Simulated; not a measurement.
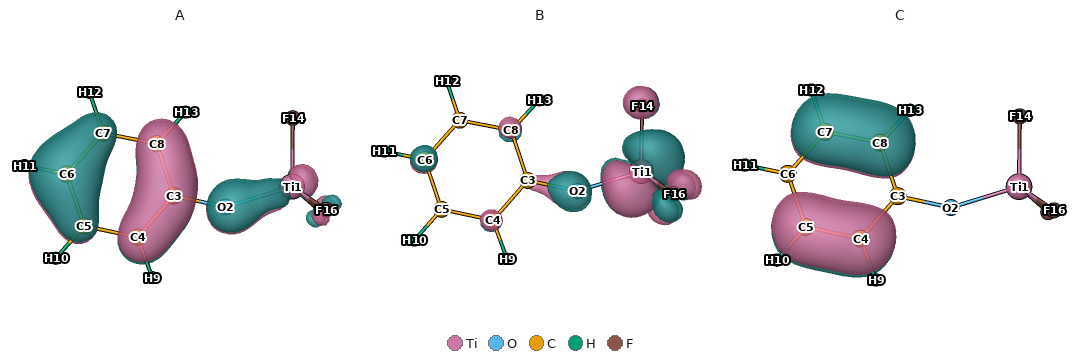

*C$_{6}$H$_{5}$F$_{3}$OTi (Ti(OPh)F3). Three frontier orbitals at ±0.1 Å⁻³ᐟ² (teal and pink are the two phases), in no order.*

Geometry: PBE-D4/def2-SVP.

Level of theory: RKS PBE0-D4/def2-TZVP.

The calculation's input:

```
crystal:
  periodic: [false, false, false]
  atoms:
    - {symbol: Ti, position_ang: [-1.207372, -1.567249, -2.491572]}
    - {symbol: O, position_ang: [-0.878611, -1.038867, -0.822456]}
    - {symbol: C, position_ang: [-0.225620, -0.239059, 0.061978]}
    - {symbol: C, position_ang: [-0.539259, -0.333215, 1.431534]}
    - {symbol: C, position_ang: [0.132389, 0.489956, 2.345639]}
    - {symbol: C, position_ang: [1.108406, 1.398778, 1.904247]}
    - {symbol: C, position_ang: [1.412805, 1.484296, 0.535134]}
    - {symbol: C, position_ang: [0.751232, 0.669577, -0.392589]}
    - {symbol: H, position_ang: [-1.304797, -1.052685, 1.755487]}
    - {symbol: H, position_ang: [-0.110750, 0.418572, 3.416700]}
    - {symbol: H, position_ang: [1.633032, 2.040410, 2.627606]}
    - {symbol: H, position_ang: [2.175309, 2.195193, 0.181884]}
    - {symbol: H, position_ang: [0.976705, 0.720793, -1.468425]}
    - {symbol: F, position_ang: [-0.106494, -0.702938, -3.553095]}
    - {symbol: F, position_ang: [-2.868419, -1.185197, -2.910725]}
    - {symbol: F, position_ang: [-0.948567, -3.298365, -2.621356]}
basis:
  gaussian: {orbitals: def2-TZVP, initial_orbitals: start.molden}
hamiltonian: {xc: pbe0, dispersion: d4}
scf: {omitted_lower_state_checks: [starts]}
output: {orbitals: {seedname: orbitals}}
```

Run with:

```sh
dft run in.yaml --threads 4 --pin off --events-out ev --progress --plain --max-ram 6963MiB
```

> Which picture is the HOMO−1, the HOMO and the LUMO?

C is the HOMO−1 (−7.74 eV). Its weight (Hirshfeld) is mainly on C8 (about 20 %), C4 (about 20 %), C5 (about 20 %) and C7 (about 20 %). A is the HOMO (−7.18 eV). It lies mainly on C6 (about 25 %), C3 (about 20 %), O2 (about 10 %), C4 (about 10 %), C8 (about 10 %) and C7 (about 10 %). B is the LUMO (−2.69 eV). It lies mainly on Ti1 (about 75 %).

> What is the HOMO–LUMO gap?

4.49 eV between the orbital energies.

The PBE0-D4/def2-TZVP single point behind this (16 atoms in its input) took 16 s of wall time on 4 threads of Arm Neoverse V1. The host was shared, so the time is rough. The program was a development build.
